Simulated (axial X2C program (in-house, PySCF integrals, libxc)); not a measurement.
**Relativistic diatomic calculation, with input and output: IrSe⁺**

IrSe⁺, single determinant with Ω = 4. Level asked for: PBE0, two-component X2C with atomic mean-field Coulomb and Gaunt terms, Ir dyall-cv3z, Se dyall-cv3z (cores contracted) (axial X2C program (in-house, PySCF integrals, libxc)).

**Outcome**

- outcome: not converged in a step after the SCF shown
- hardware: 1 thread of INTEL XEON PLATINUM @ 2.10GHz (Emerald Rapids), 24 GiB of memory available, shared host
- wall time: 11 s
- peak memory: 0.94 GiB

**What went wrong**

The SCF whose log is shown converged, but a later step did not. The run therefore gave no full result.

**The input**
```
{"zs": [77, 34], "q": 1, "bas": ["dyall-cv3z", "dyall-cv3z"], "levels": ["PBE0", "HF", "B97-3"], "cc": true, "r0": 2.22, "thr": -2.0, "nmax": 90, "npts": 10, "nst": 2, "ntry": 6}
```

The line is the task of a batch: nuclear charges, charge, bases, the levels to run, a first guess of the distance and further settings. This report covers PBE0 with spin-orbit coupling. The log is that of the reference distance 2.223 Å.

Launched within a batch (the task file carries these settings):
```bash
python <driver script> task.json out
```

**Output**
```
two-component X2C + atomic mean field  PBE0
basis functions 280  fitting functions 1470  grid points 5798
iter        total energy     max residual
   1     -20258.775467060     4.84e+00
   2     -20258.810991063     2.03e-03
   3     -20258.810992331     4.48e-04
   4     -20258.810993465     1.57e-04
   5     -20258.810993646     1.36e-04
   6     -20258.810993880     5.91e-05
   7     -20258.810993894     1.98e-05
   8     -20258.810993897     6.55e-06
converged
one-electron -29026.38184615  Coulomb 8602.33045903  exact exchange -108.49731326  xc functional -332.44044661  nuclear repulsion 623.20555024  atomic mean-field constant -17.02739715
```

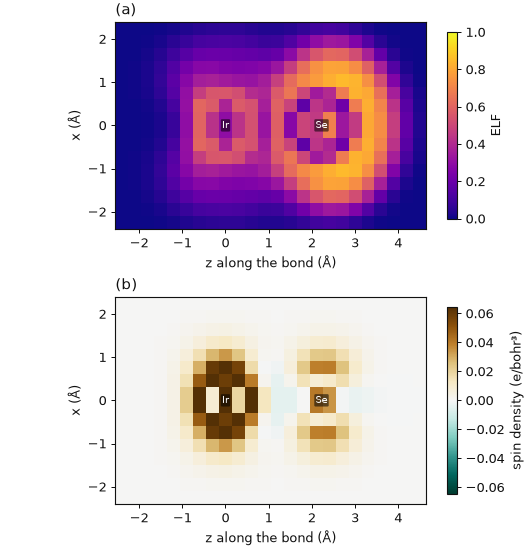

Figure 1. (a) electron localisation function; (b) spin density, in a plane that holds the axis, at 2.22 Å, on points 0.3 Å apart (one half computed, the other mirrored); the structure near the nuclei is finer than these points.

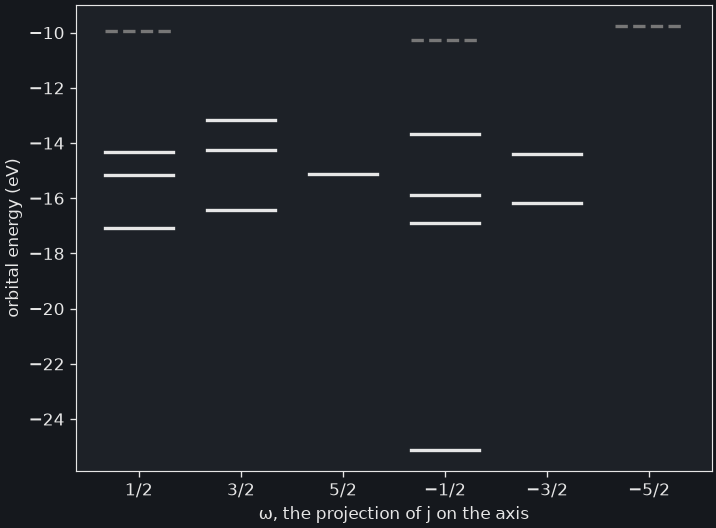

Figure 2. Orbital energies near the frontier at 2.22 Å, filled (solid) and empty (dashed). The highest filled spinor (3/2; 49 % Se p, 40 % Ir d) lies at −13.15 eV, the lowest empty one (−1/2; 51 % Ir d, 36 % Ir s) at −10.27 eV.
